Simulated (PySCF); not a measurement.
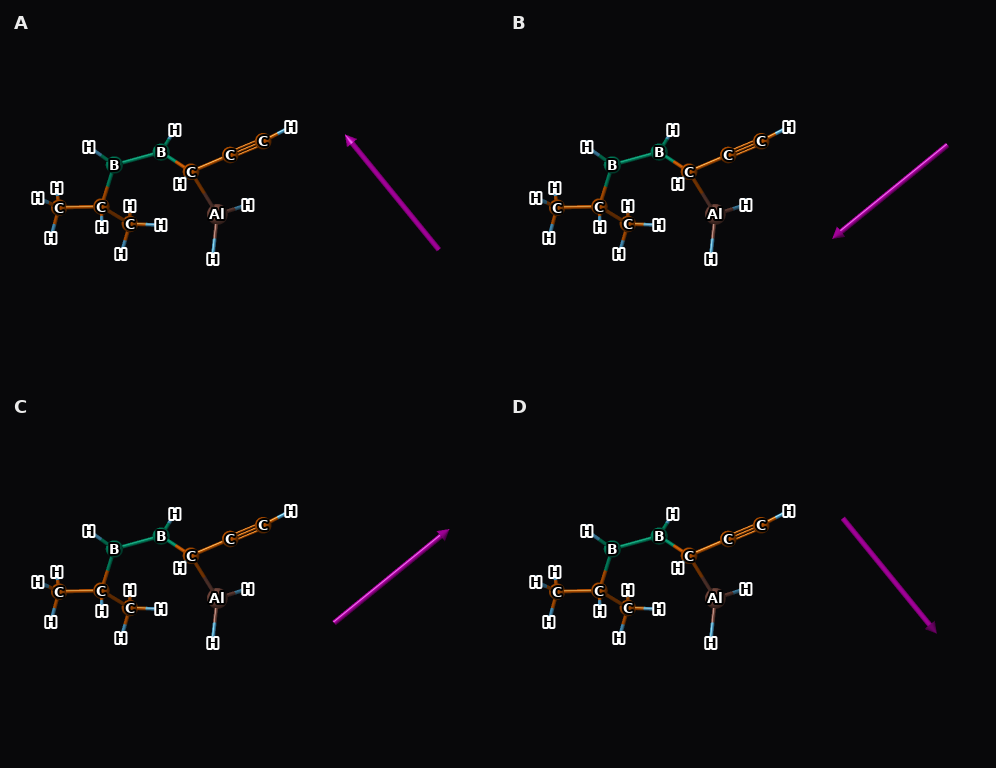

The same molecule four times, each with an arrow. The computed structure is the end point of a GFN2-xTB optimisation. No frequency run is at hand to confirm it as a minimum. Method: PBE0/pcSseg-1, gas phase (PySCF 2.14.0).

> Which arrow points along the dipole moment, from the negative to the positive end?

B. The dipole moment is 0.99 D.

The geometry is semi-empirical. Around Al, B such bond lengths and angles can be off by a tenth of an ångström or more and by several degrees, and values that hang on the shape move with them.

Run time: the PBE0/pcSseg-1 NMR shielding run behind this (22 atoms in its input) took 87 s on one thread of Arm Neoverse N1, with a peak memory of 1.1 GiB. The host was shared with other jobs, which can slow a run.
